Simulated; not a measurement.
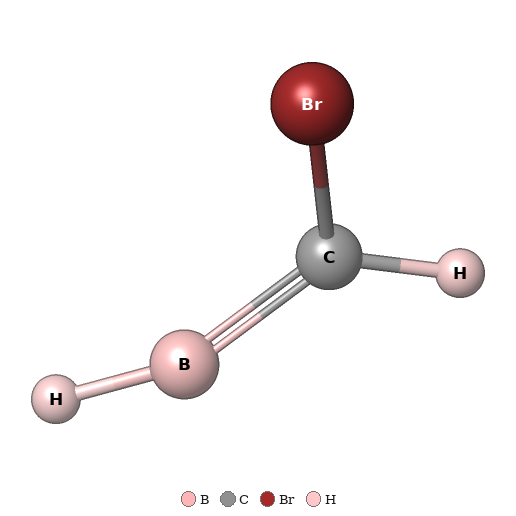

Simulated data, not a measurement (program: the program).

Orthographic view. Atoms fade into the background with distance from the viewer. Geometry: atoms displaced at random (about 0.1 Å) from a stationary point of GFN2-xTB.

Q: Write the InChI string.

A: InChI=1S/CH2BBr/c2-1-3/h1-2H

Run time: the CCSD(T)/def2-TZVPP run behind this (5 atoms in its input) needed 58 s on 4 threads (processor not recorded). The program was a development build.
